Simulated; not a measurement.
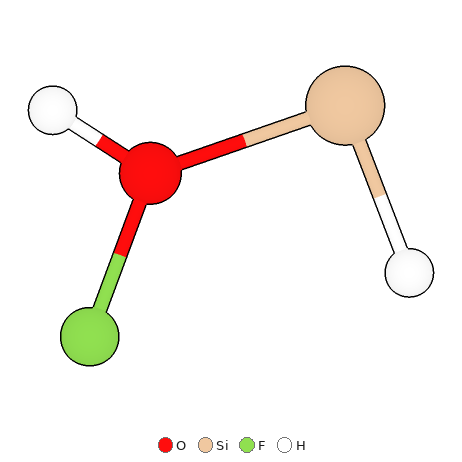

Charge +1, singlet. The computed structure is the end point of a PBE0-D4/def2-TZVP optimisation. No frequency run is at hand to confirm it as a minimum. Method: RKS PBE0-D4/def2-TZVPP.

**Estimate the HOMO–LUMO gap.**

4.37 eV.

**Estimate the HOMO energy (Kohn–Sham orbital).**

−14.22 eV.

Run time: the PBE0-D4/def2-TZVPP run behind this (5 atoms in its input) took 1.1 s on 2 threads of Arm Neoverse V2. The host was shared, and the program was a development build.
